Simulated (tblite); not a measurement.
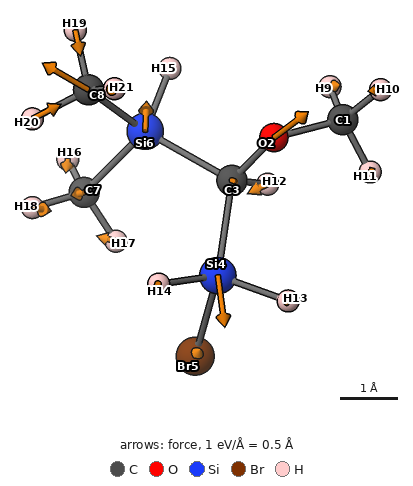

Starting geometry of C₄H₁₃BrOSi₂ with the computed forces as orange arrows. The picture is a ball-and-stick view, seen at a tilt.

Method: GFN2-xTB geometry optimisation, gas phase (tblite). 

### What follows when this structure is relaxed?

It isn't relaxed: the largest force vector, on C3, is 2.33 eV/Å. The final displacements have little in common with the starting forces (cosine between the two patterns 0.14). The largest move after the best rigid fit is that of Br5, 1.84 Å. By element the largest moves are Br 1.84 Å, H 1.42 Å, C 0.62 Å, Si 0.48 Å, O 0.29 Å. Among the contacts that change: C3–Si4 1.825 → 1.894 Å, O2–C3 1.382 → 1.446 Å, C3–Si6 1.867 → 1.928 Å, Si6–C8 1.845 → 1.898 Å. Among the angles between lasting bonds that change: O2–C3–Si4 112.1° → 98.7°, C3–Si6–C8 114.7° → 107.9°, H13–Si4–H14 106.8° → 112.8°. Among other motions, groups turn about Si6–C7 by about 40°, Si6–C8 by about 40°, C3–Si6 by about 30°. Over 203 geometry steps the energy falls by 0.788 eV. The run took 7.5 s on 1 thread of Intel(R) Xeon(R) Processor @ 2.50GHz, with other jobs on the host.
